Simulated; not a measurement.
**Atomic calculation, with input and output: Sm**

The neutral samarium atom in the configuration [Xe] 4f5 5d1 6s2 (open shells shared over both j by 2j + 1). Computed at this level: Dirac Kohn-Sham, LDA (Slater exchange, Perdew-Wang correlation), spin-unpolarised, spherical densities, finite nucleus (the in-house radial solver).

**Input file**
```
Z 62
configuration [Xe] 4f5 5d1 6s2
relativity Dirac
functional lda,pw
spin unpolarised
j_filling average
nucleus finite rms 5.0819 fm
c 137.035999084
```

Energies in input and log are in hartree, lengths in bohr (the nuclear radius in fm).

Hardware: 1 CPU thread, shared host.

**Output**
```
1s1/2   1   2.0000       -1712.04391291
2s1/2   1   2.0000        -279.89070363
2p1/2   1   2.0000        -265.43690464
2p3/2   1   4.0000        -243.31176417
3s1/2   1   2.0000         -61.52624352
3p1/2   1   2.0000         -55.28733988
3p3/2   1   4.0000         -50.81031217
3d3/2   1   4.0000         -39.93988451
3d5/2   1   6.0000         -38.96673367
4s1/2   1   2.0000         -12.41190742
4p1/2   1   2.0000         -10.01765243
4p3/2   1   4.0000          -9.02411681
4d3/2   1   4.0000          -5.07195030
4d5/2   1   6.0000          -4.89363902
4f5/2   1   2.1429          -0.31231102
4f7/2   1   2.8571          -0.29037469
5s1/2   1   2.0000          -1.71869180
5p1/2   1   2.0000          -1.05728272
5p3/2   1   4.0000          -0.91664063
5d3/2   1   0.4000          -0.11176113
5d5/2   1   0.6000          -0.10253896
6s1/2   1   2.0000          -0.15199453
Etot -10426.486354187684
Ekin 11301.239937628656
Encl -25540.10064026637
Eh 4041.0951258144996
Exc -228.72077736446988
err 1.135488142911351e-09
it 13
```

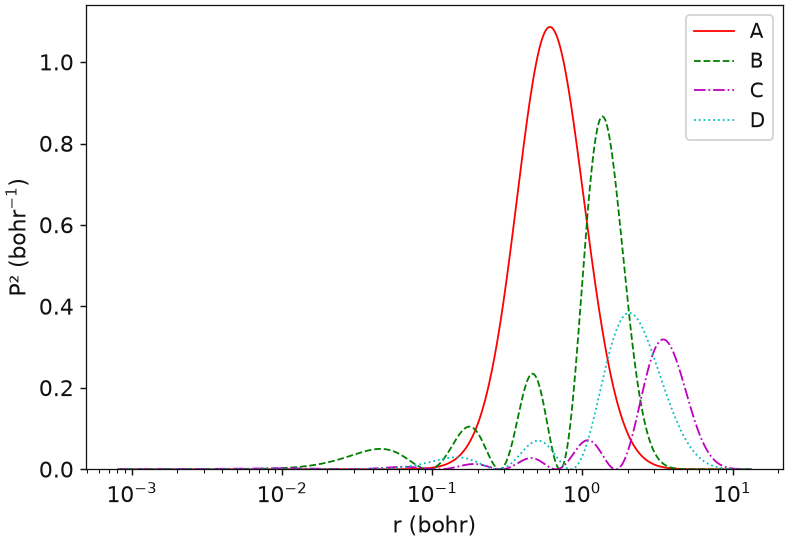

*The radial probability densities P² (large components) of 5d5/2, 5p1/2, 6s and 4f7/2.*

A is 4f7/2; B is 5p1/2; C is 6s; D is 5d5/2. 4f7/2: outer maximum at 0.607 bohr, ⟨r⟩ = 0.930 bohr, 0 nodes, eigenvalue −7.90 eV; 5p1/2: outer maximum at 1.36 bohr, ⟨r⟩ = 1.56 bohr, 3 nodes, eigenvalue −28.8 eV; 5d5/2: outer maximum at 2.05 bohr, ⟨r⟩ = 2.88 bohr, 2 nodes, eigenvalue −2.79 eV; 6s: outer maximum at 3.45 bohr, ⟨r⟩ = 4.06 bohr, 5 nodes, eigenvalue −4.14 eV.

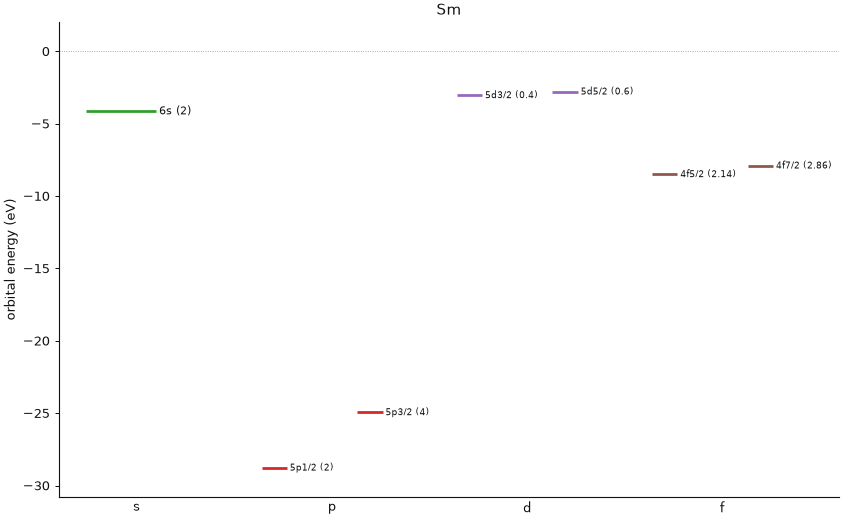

*The outer levels are drawn by angular momentum (occupations in brackets, the lower j at the left of each column).*

The highest occupied level is 5d5/2 at −2.79 eV. The highest 3 occupied levels, from the top down, are 5d5/2 (−2.79 eV), 5d3/2 (−3.04 eV), 6s (−4.14 eV). Spin-orbit splittings: 5d 0.251 eV, 4f 0.597 eV, 5p 3.83 eV. The open 4f shell lies under a filled one.

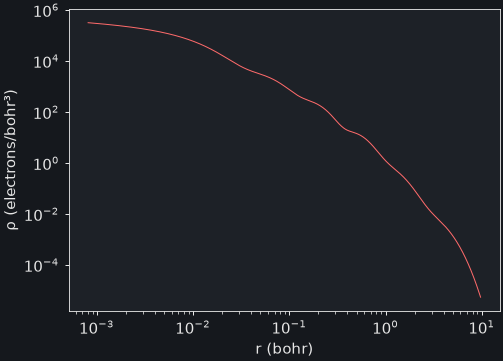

*The electron density ρ(r) on a logarithmic scale.*

The density falls from 310000 electrons/bohr³ at the inner end (r = 0.00081 bohr) to 0.001 at r = 5.28 bohr, a common measure of the size of an atom or ion. The steps in the slope mark the shells; the radial density has its minima at 0.031, 0.13 and 0.39 bohr.

**Key numbers**

```
                       quantity                value
                        outcome            converged
                   total energy  −10426.4864 hartree
                 kinetic energy   11301.2399 hartree
        electron–nucleus energy  −25540.1006 hartree
                 Hartree energy    4041.0951 hartree
    exchange–correlation energy  −228.720777 hartree
radius at density 0.001 e/bohr³            5.28 bohr
                 SCF iterations                   13
```

The run behind this took 0.15 s on one thread (processor not recorded).
